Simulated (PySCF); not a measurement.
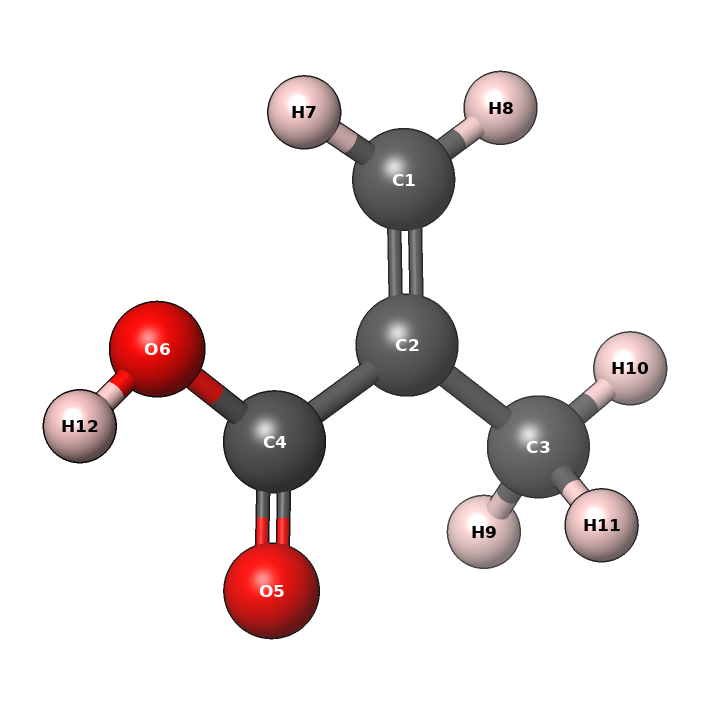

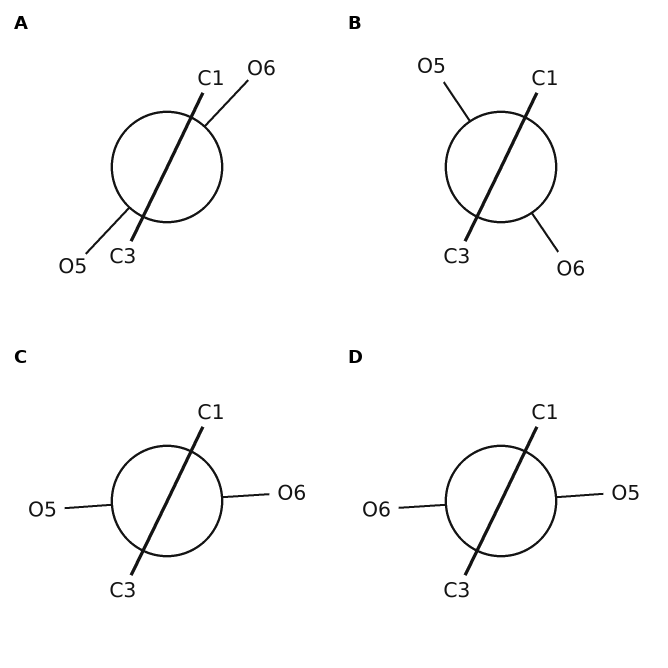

Depth is shown by fading: the farther an atom, the more it takes the colour of the background. Bonds that would overlap in a projection are set slightly apart. The computed structure is the end point of a PBE0-D3(BJ)/def2-SVP optimisation. No frequency run is at hand to confirm it as a minimum.

Q: Which Newman projection shows the view along C2–C4, with C2 in front?

A: A. The torsion angle C3–C2–C4–O6 is 180°, antiperiplanar (anti).

Time and hardware: the PBE0-D3(BJ)/def2-SVP geometry optimisation behind this (12 atoms in its input) needed 24 s of wall time on one thread (processor not recorded).
